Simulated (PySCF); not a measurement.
**C3H7FOSi (SMILES C=C(CF)O[SiH3]): density, localisation and related maps**

```xyz
13

C    -0.7028   -1.9542    0.4462
C    -0.2862   -0.7387    0.0934
C    -0.7340   -0.0394   -1.1588
F    -1.5855   -0.8074   -1.8918
O     0.5907   -0.0384    0.8522
Si    1.2386    1.5010    0.7889
H    -0.3463   -2.4195    1.3662
H    -1.4032   -2.4853   -0.1964
H    -1.2408    0.9087   -0.8934
H     0.1479    0.2145   -1.7768
H     1.9847    1.7153   -0.4882
H     2.1635    1.5910    1.9471
H     0.1655    2.5354    0.8960
```

Geometry: PBE0-D3(BJ)/def2-SVP.

These are results of PySCF, PBE0/pcSseg-1, SCF density, gas phase, non-relativistic, not measurements.

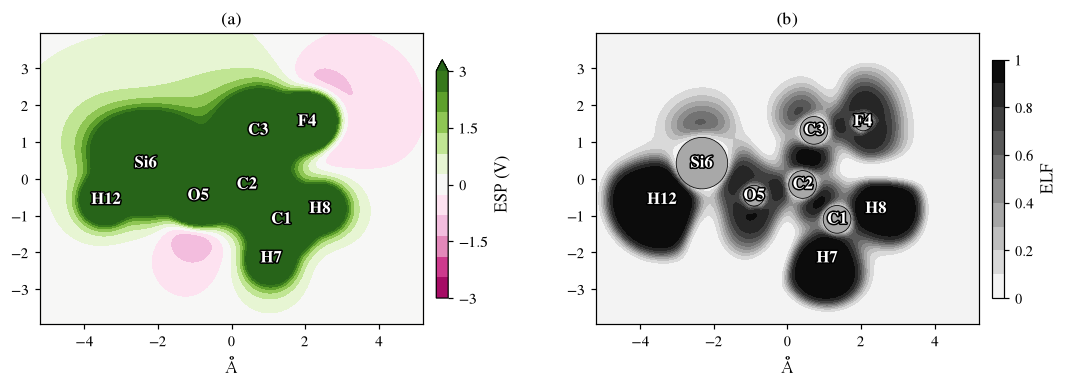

Figure 1. (a) molecular electrostatic potential; (b) ELF on the plane of atoms C2, C1 and H7. Grey discs cover the atomic cores in the ELF map.

Q: What does the map show?

A: Atoms in the plane: C, F, O, Si and H.
C–C (1.33 Å): the ELF peaks at about 0.95 between the atoms (a multiple bond).
C–O (1.35 Å): the ELF peaks at about 0.90 between the atoms; a shared but strongly polarised pair.
C–F (1.36 Å): the ELF peaks at about 0.85 between the atoms: a shared but strongly polarised pair.
Si–O (1.67 Å): the ELF peaks at about 0.85 between the atoms: a shared but strongly polarised pair.
C–H (1.09 Å): the ELF climbs to about 1 towards the hydrogen, as it does in any bond to H: an ordinary covalent bond to hydrogen.
The ELF also peaks beside O5 and F4, away from the bonds: lone-pair regions.
In this plane, outside the dense part of the molecule, the potential is most negative (−1.3 V) near O5.

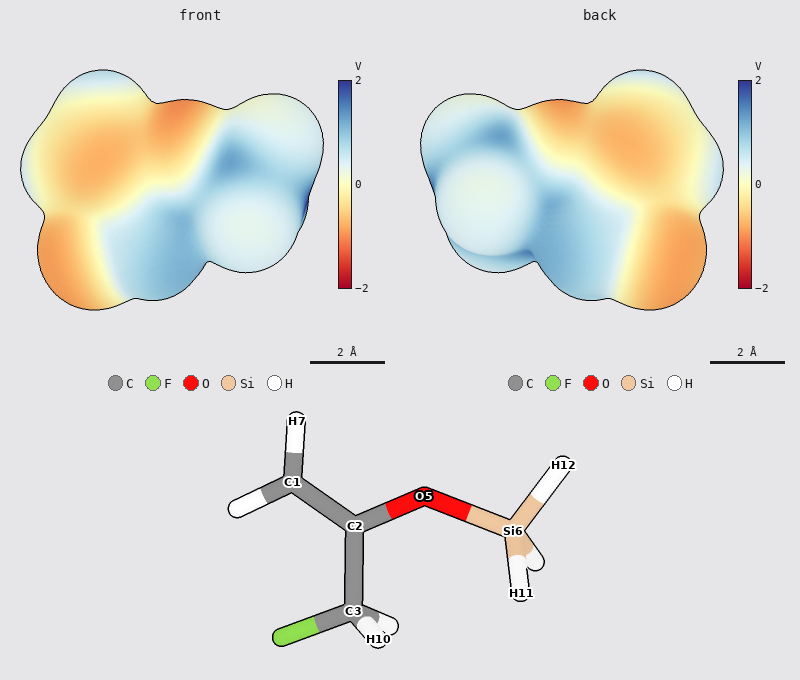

Figure 2. The electrostatic potential painted on the density surface at 0.002 e/bohr³, seen from the front and from behind; red is negative and blue positive. The bare structure is drawn below in the same view.

Q: Which sites attract a positive test charge, and which a negative one?

A: A positive charge is drawn to the negative regions and a negative charge to the positive ones. The most negative region (about −1.0 V, or −23 kcal/mol for a unit charge) lies over O5, the most positive (about +1.9 V, or +44 kcal/mol for a unit charge) over Si6.

Q: How polar is the molecule by this calculation?

A: Its dipole moment is 2.07 D.

The PBE0/pcSseg-1 NMR shielding run behind this (13 atoms in its input) took 33 s of wall time on one thread of Arm Neoverse N1, with a peak memory of 0.76 GiB. The host was shared with other jobs, which can slow a run.
